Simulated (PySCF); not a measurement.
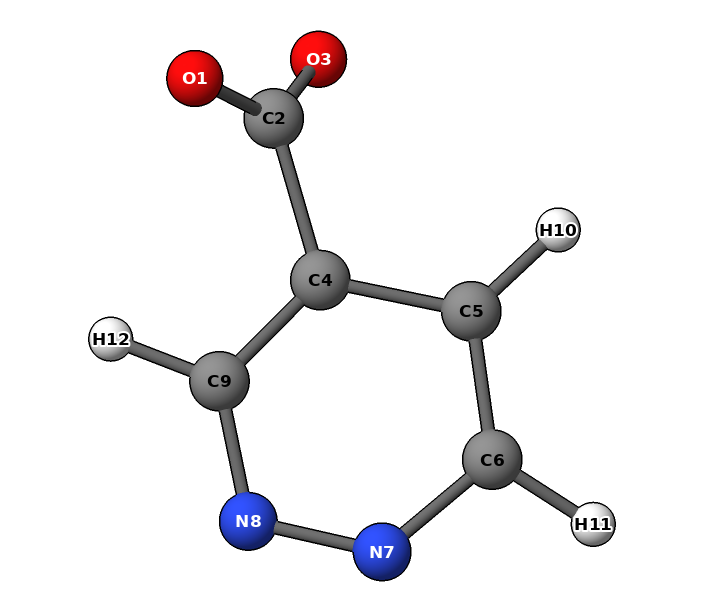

The questions are on isotropic NMR shieldings of the C atoms. State: charge −1, singlet. Geometry: a frame of a GFN2-xTB molecular-dynamics simulation, not a minimum. Properties computed with GIAO PBE0/pcSseg-1 NMR shielding, non-relativistic, gas phase (PySCF 2.14.0).

Question: Which C atom is the most shielded (lowest chemical shift)?

Answer: C5 (50.1 ppm).

Question: Which C atom is the least shielded (highest chemical shift)?

Answer: C2 (17.2 ppm).

Question: How wide is the range of C shifts?

Answer: 32.9 ppm.

List the isotropic NMR shieldings of the C atoms.

```tsv
atom	σ (ppm)
C2	17.2
C4	25.2
C5	50.1
C6	23.6
C9	30.4
```

The PBE0/pcSseg-1 NMR shielding run behind this (12 atoms in its input) took 48 s (wall time) on one thread (processor not recorded).
